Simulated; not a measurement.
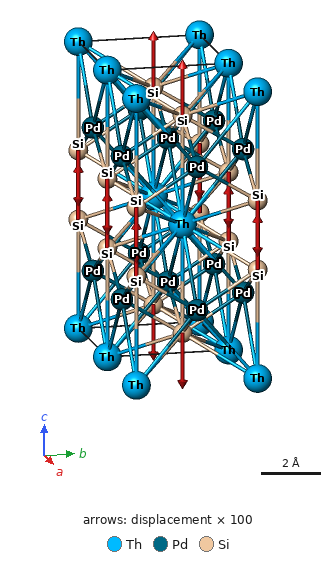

This is a relaxation of solid ThSi2Pd2 (built on the ThCr2Si2 type) (coarse preliminary run). The starting structure is drawn; red arrows show the displacements (the part carried along by the change of the cell is left out), 100 times their true length.

The picture is a ball-and-stick view of the conventional cell (2 times the calculation's cell), repeated 2 × 1 × 1 with one cell outlined, seen slightly off an axis. Lengths and directions refer to the drawn axes.

Case: volume 18.163 Å^3/atom.

Level of theory: DFT PBEsol, scalar-relativistic, plane waves, PAW. (plane-wave cutoff 420 eV; k-point mesh 6 × 6 × 6; occupations gaussian; smearing width 0.05 eV; no spin polarisation; cell relaxed at fixed volume; force threshold 0.04 eV/Å; at most 40 steps)

Atoms of which element are displaced furthest, and by how much?

Answer. Silicon: up to 0.020 Å, against 0.000 Å for palladium.

What did the optimiser do to the structure, and how much energy did it gain?

Answer. After 2 accepted moves (3 points after the start) the energy has fallen by 1.0 meV per atom. The largest force component goes from 0.2 to 0.0066 eV/Å. The pressure goes from −5.70 to −6.01 GPa. At 1 point the geometry stayed and the basis and grid were re-selected for the new cell (energy shift of less than 0.05 meV per atom at most each time). The largest moves relative to the cell, 0.020 Å, are those of Si atoms. Pd and Th stay in place. The drawn cell changes at constant volume: a = b 4.249 → 4.235 Å (−0.3 %), c 10.059 → 10.129 Å (+0.7 %). Some distances before and after: Si–Th 3.816 → 3.862 Å, Si–Si 2.428 → 2.405 Å, Si–Th 3.241 → 3.227 Å, Pd–Si 2.491 → 2.500 Å. The space group stays I4/mmm (No. 139).

The PBEsol fixed-volume relaxation behind this (5 atoms in its input) needed 3.5 s of wall time on 4 threads of Intel Xeon 6975P-C (Granite Rapids), with a peak memory of 0.56 GiB. Command: `dft run input.yaml --threads 4 --pin off --max-ram 8192MiB --backend cpu --events-out ev --progress --plain --runs-dir out`. The host was shared, so the time is rough. The program was a development build.
